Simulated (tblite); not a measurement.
**Geometry relaxation, with input and output: CH₇Si₂ (charge −1)**

System: CH₇Si₂, charge −1, SMILES C[SiH2][SiH2-].
Method: GFN2-xTB, R-SCC (tblite 0.8.0).

The geometry comes from this level: GFN2-xTB.

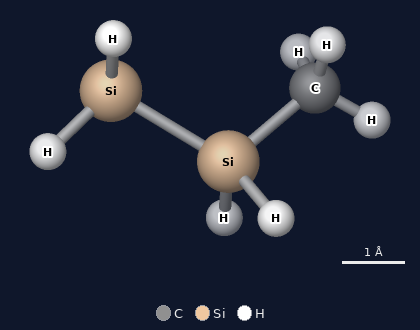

Fig. 1: The structure as given in the input (ball-and-stick view, seen at a tilt). Bond lengths as drawn: C–H 1.09 Å, C–Si 1.90 Å, H–Si 1.50 to 1.51 Å and Si–Si 2.23 Å.

### The input (run.py)
```python
"""GFN2-xTB geometry optimisation"""
import json
import numpy as np
from tblite.interface import Calculator
from tblite.interface import symbols_to_numbers
from scipy.optimize import minimize

symbols = list(map(str, np.loadtxt("molecule.xyz", skiprows=2, usecols=0, dtype=str, ndmin=1)))
numbers = np.array(symbols_to_numbers(symbols))
positions = np.loadtxt("molecule.xyz", skiprows=2, usecols=(1, 2, 3), ndmin=2) / 0.5291772

calc = Calculator("GFN2-xTB", numbers, positions, charge=-1, uhf=0)
calc.set("verbosity", 0)
calc.set("accuracy", 0.01)
last, frames, energies, grads = [None], [], [], []

def fun(x):
    calc.update(x.reshape(-1, 3))
    last[0] = calc.singlepoint(last[0])
    return float(last[0].get('energy')), last[0].get('gradient').ravel()

def show(x):
    e, g = fun(x)
    frames.append(x.reshape(-1, 3).tolist())
    energies.append(e)
    grads.append(g.reshape(-1, 3).tolist())
    print(f"{len(energies) - 1:4d} {e:16.9f} {np.abs(g).max():12.3e} {np.linalg.norm(g):12.3e}")

print("step      energy/Eh       max grad     grad norm")
show(positions.ravel())
opt = minimize(fun, positions.ravel(), jac=True, method="BFGS", callback=show, options={"gtol": 3e-05, "maxiter": 500})
print("converged:", opt.success, "-", opt.message)
fun(opt.x)
wfn = last[0]
final = opt.x.reshape(-1, 3)
print("final geometry (angstrom)")
for s, p in zip(symbols, final * 0.529177210903):
    print(f"{s:<2} {p[0]:12.6f} {p[1]:12.6f} {p[2]:12.6f}")
print(f"total energy: {wfn.get('energy') * 27.211386:.8f} eV")
eps = np.atleast_2d(wfn.get("orbital-energies")) * 27.211386
occ = np.atleast_2d(wfn.get("orbital-occupations"))
filled = occ.sum(axis=0) if eps.shape[0] == 1 else occ[0]
homo = np.nonzero(filled > 0.5)[0].max()
print(f"HOMO {eps[0, homo]:.4f} eV")
if homo + 1 < eps.shape[1]:
    print(f"LUMO {eps[0, homo + 1]:.4f} eV, gap {eps[0, homo + 1] - eps[0, homo]:.4f} eV")
mu = wfn.get("dipole") * 2.541746
print(f"Dipole moment: {np.linalg.norm(mu):.4f} D, components " + " ".join(f"{c:.4f}" for c in mu))
q = wfn.get("charges")
print("Charges:", " ".join(f"{s}{i + 1}={c:+.4f}" for i, (s, c) in enumerate(zip(symbols, q))))
out = {k: np.asarray(wfn.get(k)).tolist() for k in ("energy", "gradient", "charges", "dipole", "orbital-energies", "orbital-occupations")}
out.update(symbols=symbols, positions=(positions * 0.529177210903).tolist(), final=final.tolist(), frames=frames, step_energies=energies, grads=grads, success=bool(opt.success))
json.dump(out, open("results.json", "w"))
```

### File molecule.xyz
```
10

C     -0.974250     0.700740    -0.901400
Si    -0.070150    -0.702250     0.015670
Si     1.250570     0.210960     1.559970
H     -1.770050     0.328890    -1.544770
H     -0.284420     1.266690    -1.525980
H     -1.421440     1.398430    -0.197380
H      0.053450    -1.683700    -1.126930
H     -1.185200    -1.391660     0.739770
H      1.992470    -0.951850     2.154730
H      2.409030     0.823750     0.826310
```

Run on 1 thread of Intel Xeon @ 2.70GHz, 189 GiB of memory available, shared host.

Run as:
```bash
python run.py
```

### Log
```
step      energy/Eh       max grad     grad norm
   0     -9.288784372    1.558e-04    3.351e-04
   1     -9.288784467    1.122e-04    2.444e-04
   2     -9.288784599    7.716e-05    1.949e-04
   3     -9.288784675    1.017e-04    2.360e-04
   4     -9.288784780    1.243e-04    2.670e-04
   5     -9.288784905    1.573e-04    2.562e-04
   6     -9.288785015    1.249e-04    2.259e-04
   7     -9.288785106    9.901e-05    2.153e-04
   8     -9.288785186    9.159e-05    2.154e-04
   9     -9.288785266    9.728e-05    2.154e-04
  10     -9.288785355    1.206e-04    2.332e-04
  11     -9.288785475    1.119e-04    2.874e-04
  12     -9.288785658    1.677e-04    3.709e-04
  13     -9.288785938    1.873e-04    4.504e-04
  14     -9.288786319    2.007e-04    4.897e-04
  15     -9.288786759    1.840e-04    4.953e-04
  16     -9.288787217    2.078e-04    5.039e-04
  17     -9.288787670    2.184e-04    5.099e-04
  18     -9.288788097    1.862e-04    4.907e-04
  19     -9.288788501    1.640e-04    4.803e-04
  20     -9.288788954    1.769e-04    5.376e-04
  21     -9.288789583    2.930e-04    6.681e-04
  22     -9.288790506    4.647e-04    7.985e-04
  23     -9.288791677    5.251e-04    8.119e-04
  24     -9.288792807    4.057e-04    6.911e-04
  25     -9.288793609    2.305e-04    5.699e-04
  26     -9.288794129    2.478e-04    4.855e-04
  27     -9.288794487    1.428e-04    3.845e-04
  28     -9.288794705    1.217e-04    2.856e-04
  29     -9.288794829    1.068e-04    2.388e-04
  30     -9.288794922    1.256e-04    2.253e-04
  31     -9.288795011    8.358e-05    2.109e-04
  32     -9.288795087    7.972e-05    1.844e-04
  33     -9.288795143    7.393e-05    1.656e-04
  34     -9.288795191    1.105e-04    1.648e-04
  35     -9.288795242    1.055e-04    1.691e-04
  36     -9.288795294    5.857e-05    1.590e-04
  37     -9.288795335    5.143e-05    1.340e-04
  38     -9.288795364    5.208e-05    1.161e-04
  39     -9.288795387    5.232e-05    1.114e-04
  40     -9.288795410    4.102e-05    1.109e-04
  41     -9.288795432    4.706e-05    1.074e-04
  42     -9.288795453    3.878e-05    9.860e-05
  43     -9.288795469    4.033e-05    8.402e-05
  44     -9.288795480    2.936e-05    6.682e-05
converged: True - Optimization terminated successfully.
final geometry (angstrom)
C     -0.977392     0.701048    -0.903037
Si    -0.062117    -0.698391     0.008537
Si     1.244032     0.209583     1.568069
H     -1.809186     0.329353    -1.499048
H     -0.305349     1.234786    -1.573501
H     -1.377503     1.426742    -0.199111
H      0.071880    -1.670959    -1.141098
H     -1.172610    -1.402227     0.725895
H      1.979375    -0.956796     2.164609
H      2.408881     0.826861     0.848676
total energy: -252.76099928 eV
HOMO -2.8644 eV
LUMO 0.3329 eV, gap 3.1973 eV
Dipole moment: 5.4243 D, components -3.0694 0.5209 -4.4419
Charges: C1=-0.1593 Si2=+0.2751 Si3=+0.0254 H4=-0.0681 H5=-0.0744 H6=-0.0640 H7=-0.1772 H8=-0.2612 H9=-0.2572 H10=-0.2392
```

### Trajectory as extended XYZ (Å, eV, eV/Å), 10 of the 45 frames kept, from step=0 to step=44
```
10
Properties=species:S:1:pos:R:3:forces:R:3 step=0 energy=-252.76070
C    -0.9742    0.7007   -0.9014   -0.0020   0.0027  -0.0045
Si   -0.0702   -0.7023    0.0157    0.0053   0.0080   0.0044
Si    1.2506    0.2110    1.5600   -0.0002  -0.0022  -0.0018
H    -1.7700    0.3289   -1.5448   -0.0006   0.0005   0.0037
H    -0.2844    1.2667   -1.5260   -0.0032  -0.0039   0.0008
H    -1.4214    1.3984   -0.1974    0.0028   0.0002  -0.0008
H     0.0534   -1.6837   -1.1269    0.0008  -0.0038  -0.0051
H    -1.1852   -1.3917    0.7398    0.0004   0.0002  -0.0003
H     1.9925   -0.9518    2.1547   -0.0006  -0.0038   0.0051
H     2.4090    0.8237    0.8263   -0.0027   0.0021  -0.0016
10
Properties=species:S:1:pos:R:3:forces:R:3 step=5 energy=-252.76071
C    -0.9745    0.7008   -0.9016    0.0009  -0.0009   0.0011
Si   -0.0697   -0.7015    0.0156   -0.0002  -0.0081  -0.0033
Si    1.2509    0.2107    1.5602   -0.0008  -0.0014   0.0020
H    -1.7706    0.3288   -1.5442   -0.0030  -0.0005   0.0012
H    -0.2848    1.2663   -1.5264   -0.0002   0.0006  -0.0047
H    -1.4209    1.3987   -0.1975    0.0005   0.0027   0.0010
H     0.0536   -1.6840   -1.1276    0.0004   0.0047   0.0031
H    -1.1848   -1.3914    0.7396    0.0028   0.0018  -0.0012
H     1.9923   -0.9525    2.1558   -0.0009   0.0007   0.0006
H     2.4085    0.8242    0.8260    0.0005   0.0004   0.0002
10
Properties=species:S:1:pos:R:3:forces:R:3 step=10 energy=-252.76073
C    -0.9745    0.7008   -0.9016    0.0008  -0.0008   0.0006
Si   -0.0691   -0.7019    0.0151   -0.0024   0.0062  -0.0007
Si    1.2508    0.2100    1.5606    0.0003   0.0023  -0.0002
H    -1.7716    0.3288   -1.5431    0.0000   0.0000   0.0031
H    -0.2854    1.2657   -1.5278   -0.0019  -0.0016  -0.0020
H    -1.4201    1.3995   -0.1975    0.0037  -0.0008  -0.0007
H     0.0540   -1.6835   -1.1278    0.0014  -0.0013  -0.0032
H    -1.1841   -1.3910    0.7393   -0.0017  -0.0028   0.0009
H     1.9919   -0.9530    2.1569    0.0005   0.0018  -0.0019
H     2.4080    0.8246    0.8259   -0.0006  -0.0031   0.0040
10
Properties=species:S:1:pos:R:3:forces:R:3 step=15 energy=-252.76076
C    -0.9741    0.7008   -0.9020   -0.0063   0.0048  -0.0046
Si   -0.0678   -0.7010    0.0137   -0.0008  -0.0095   0.0034
Si    1.2496    0.2089    1.5616    0.0005   0.0064   0.0076
H    -1.7760    0.3284   -1.5368   -0.0083  -0.0052  -0.0034
H    -0.2891    1.2628   -1.5349    0.0068  -0.0010  -0.0008
H    -1.4143    1.4022   -0.1975    0.0013   0.0070   0.0061
H     0.0562   -1.6814   -1.1302    0.0006  -0.0021  -0.0017
H    -1.1821   -1.3913    0.7384   -0.0010  -0.0027  -0.0040
H     1.9909   -0.9531    2.1591   -0.0011  -0.0009  -0.0032
H     2.4067    0.8236    0.8287    0.0082   0.0031   0.0008
10
Properties=species:S:1:pos:R:3:forces:R:3 step=20 energy=-252.76082
C    -0.9750    0.7014   -0.9030    0.0026  -0.0086   0.0084
Si   -0.0662   -0.7007    0.0125   -0.0032   0.0063  -0.0069
Si    1.2477    0.2092    1.5641    0.0055   0.0020  -0.0050
H    -1.7837    0.3272   -1.5288    0.0019   0.0091   0.0044
H    -0.2928    1.2580   -1.5444   -0.0040  -0.0087   0.0051
H    -1.4059    1.4073   -0.1968    0.0003  -0.0004  -0.0091
H     0.0594   -1.6792   -1.1338   -0.0003   0.0015   0.0062
H    -1.1801   -1.3928    0.7361   -0.0013  -0.0038  -0.0056
H     1.9893   -0.9533    2.1608   -0.0038  -0.0023  -0.0007
H     2.4072    0.8231    0.8332    0.0024   0.0050   0.0031
10
Properties=species:S:1:pos:R:3:forces:R:3 step=24 energy=-252.76093
C    -0.9766    0.7004   -0.9031   -0.0016   0.0094  -0.0026
Si   -0.0626   -0.6989    0.0094   -0.0118  -0.0106   0.0034
Si    1.2450    0.2097    1.5672    0.0209  -0.0009  -0.0054
H    -1.7996    0.3278   -1.5108    0.0015   0.0021   0.0040
H    -0.3017    1.2446   -1.5622    0.0058  -0.0047  -0.0046
H    -1.3884    1.4185   -0.1982   -0.0057   0.0001   0.0028
H     0.0659   -1.6741   -1.1389    0.0034   0.0002   0.0022
H    -1.1761   -1.3974    0.7288    0.0056  -0.0003  -0.0026
H     1.9843   -0.9551    2.1647   -0.0086   0.0044  -0.0039
H     2.4098    0.8246    0.8430   -0.0094   0.0004   0.0067
10
Properties=species:S:1:pos:R:3:forces:R:3 step=29 energy=-252.76098
C    -0.9774    0.7008   -0.9031    0.0014  -0.0009   0.0023
Si   -0.0619   -0.6985    0.0087   -0.0027   0.0024  -0.0053
Si    1.2452    0.2096    1.5675   -0.0037  -0.0005   0.0003
H    -1.8070    0.3284   -1.5018    0.0008  -0.0002   0.0003
H    -0.3051    1.2375   -1.5709    0.0015   0.0003  -0.0002
H    -1.3809    1.4239   -0.1986    0.0006   0.0022  -0.0005
H     0.0696   -1.6718   -1.1410    0.0032   0.0002   0.0012
H    -1.1740   -1.4000    0.7252   -0.0013  -0.0035   0.0055
H     1.9809   -0.9556    2.1658   -0.0006  -0.0027  -0.0007
H     2.4105    0.8258    0.8483    0.0007   0.0027  -0.0028
10
Properties=species:S:1:pos:R:3:forces:R:3 step=34 energy=-252.76099
C    -0.9774    0.7011   -0.9031   -0.0002  -0.0008  -0.0006
Si   -0.0623   -0.6985    0.0083    0.0022  -0.0009   0.0057
Si    1.2448    0.2095    1.5673   -0.0009   0.0003  -0.0003
H    -1.8077    0.3286   -1.5006   -0.0007   0.0013  -0.0012
H    -0.3052    1.2365   -1.5720   -0.0007   0.0003   0.0013
H    -1.3798    1.4251   -0.1987    0.0018   0.0012  -0.0014
H     0.0707   -1.6715   -1.1410    0.0002  -0.0005  -0.0009
H    -1.1737   -1.4010    0.7257    0.0019   0.0001   0.0000
H     1.9802   -0.9562    2.1656   -0.0006  -0.0004  -0.0021
H     2.4104    0.8264    0.8485   -0.0031  -0.0007  -0.0006
10
Properties=species:S:1:pos:R:3:forces:R:3 step=39 energy=-252.76100
C    -0.9774    0.7010   -0.9030   -0.0001   0.0009  -0.0004
Si   -0.0621   -0.6985    0.0085   -0.0006   0.0002  -0.0027
Si    1.2443    0.2095    1.5676    0.0004   0.0004   0.0025
H    -1.8089    0.3290   -1.4993    0.0003   0.0006   0.0004
H    -0.3057    1.2354   -1.5732    0.0016  -0.0018  -0.0005
H    -1.3780    1.4265   -0.1991   -0.0002  -0.0010   0.0010
H     0.0717   -1.6711   -1.1414   -0.0009   0.0008   0.0017
H    -1.1729   -1.4018    0.7259    0.0002  -0.0003  -0.0006
H     1.9794   -0.9566    2.1652    0.0007   0.0003  -0.0010
H     2.4096    0.8267    0.8488   -0.0013   0.0000  -0.0005
10
Properties=species:S:1:pos:R:3:forces:R:3 step=44 energy=-252.76100
C    -0.9774    0.7010   -0.9030    0.0006  -0.0007   0.0005
Si   -0.0621   -0.6984    0.0085   -0.0006   0.0003   0.0015
Si    1.2440    0.2096    1.5681   -0.0010  -0.0004  -0.0011
H    -1.8092    0.3293   -1.4990   -0.0001  -0.0001  -0.0001
H    -0.3054    1.2348   -1.5735    0.0002   0.0002  -0.0001
H    -1.3775    1.4267   -0.1991    0.0006   0.0003   0.0000
H     0.0719   -1.6710   -1.1411   -0.0002  -0.0004  -0.0005
H    -1.1726   -1.4022    0.7259   -0.0006   0.0003  -0.0006
H     1.9794   -0.9568    2.1646    0.0014  -0.0004   0.0003
H     2.4089    0.8269    0.8487   -0.0004   0.0010   0.0002
```

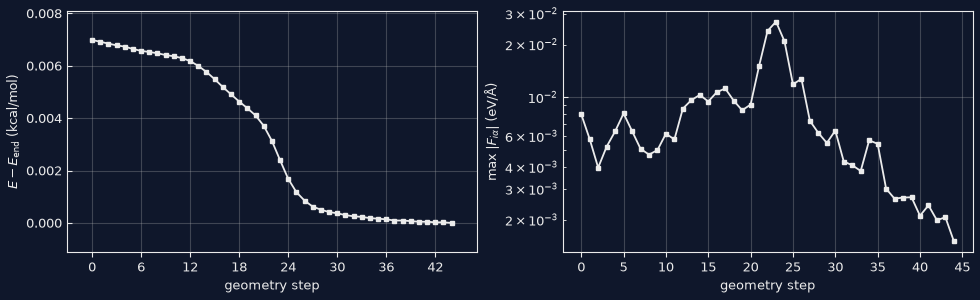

Fig. 2: Progress of the relaxation, step by step (steps are counted from 0).

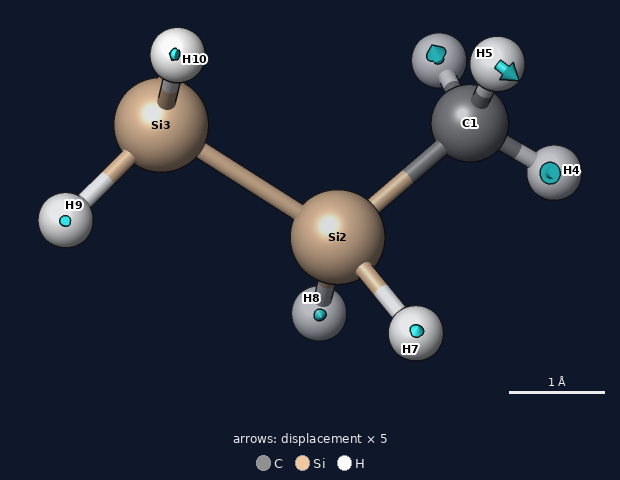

Fig. 3: The starting structure with the displacements as teal arrows, magnified 5 times (ball-and-stick view, seen at a tilt). The two geometries are laid on each other by the best rigid fit. Over 44 geometry steps the energy falls by 0.01 kcal/mol. Largest force component: 0.008 eV/Å at the start, 0.0015 eV/Å at the end. The atom that moves furthest after the best rigid fit is H5 (0.061 Å). Largest moves by element: H 0.061 Å, Si 0.011 Å, C 0.004 Å. (Atoms are counted from 1 in the order of the input.)

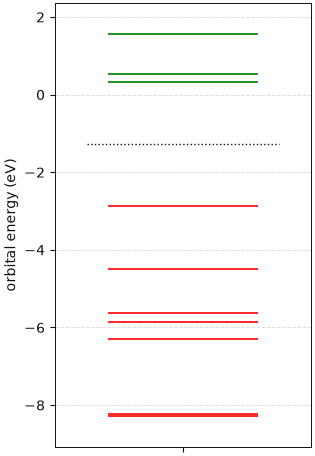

Fig. 4: Orbital energies near the frontier; the dotted line parts filled from empty levels, and levels within 0.02 eV of each other stand side by side. Highest filled −2.86 eV, lowest empty 0.33 eV, 3.19 eV apart.

### Summary

| quantity | value |
| --- | --- |
| outcome | converged |
| total energy | −9.288795 hartree |
| basis functions | 29 |
| largest force | 0.002 eV/Å |
| HOMO | −2.86 eV |
| LUMO | 0.33 eV |
| wall time | 0.94 s |
| peak memory | 0.08 GiB |
